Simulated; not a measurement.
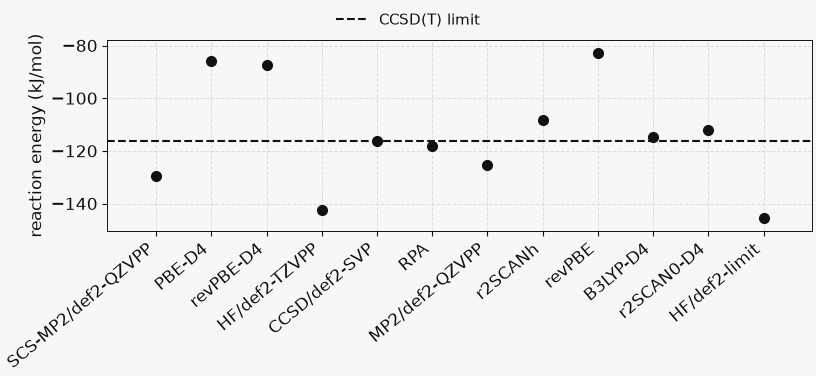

Electronic reaction energy of Si₂H₆O₂ (O[SiH](O)[SiH3]) + Si₂H₆O (O[SiH2][SiH3]) → Si₃H₈O ([SiH3]O[SiH2][SiH3]) + SiH₄O₂ (O[SiH2]O) (SMILES in brackets) at several levels (functionals in def2-TZVPP unless a basis is named), isolated molecules at PBE0-D4 triple-zeta geometries, minima by their frequencies, no zero-point or thermal terms. The line is frozen-core CCSD(T) at the basis limit (MP2 extrapolated from triple and quadruple zeta, plus CCSD(T) less MP2 in a smaller set). RPA holds a correlation term that converges slowly with the basis, so part of the distance to the limit is basis error. No dispersion term is added to r2SCANh and revPBE. The distance of SCS-MP2/def2-QZVPP, CCSD/def2-SVP and MP2/def2-QZVPP to the limit includes basis error.

### What range do the values span, the line included?

From −145.4 kJ/mol (HF/def2-limit) to −82.9 kJ/mol (revPBE).

### Give the values.

```tsv
level	kJ/mol	less CCSD(T) limit
SCS-MP2/def2-QZVPP	−129.4	−13.2
PBE-D4	−86.0	30.2
revPBE-D4	−87.5	28.8
HF/def2-TZVPP	−142.4	−26.2
CCSD/def2-SVP	−116.3	−0.1
RPA	−118.0	−1.7
MP2/def2-QZVPP	−125.4	−9.2
r2SCANh	−108.3	7.9
revPBE	−82.9	33.4
B3LYP-D4	−114.6	1.6
r2SCAN0-D4	−112.0	4.2
HF/def2-limit	−145.4	−29.2
CCSD(T) limit	−116.2	0.0
```

Note: one conformer of each flexible molecule.
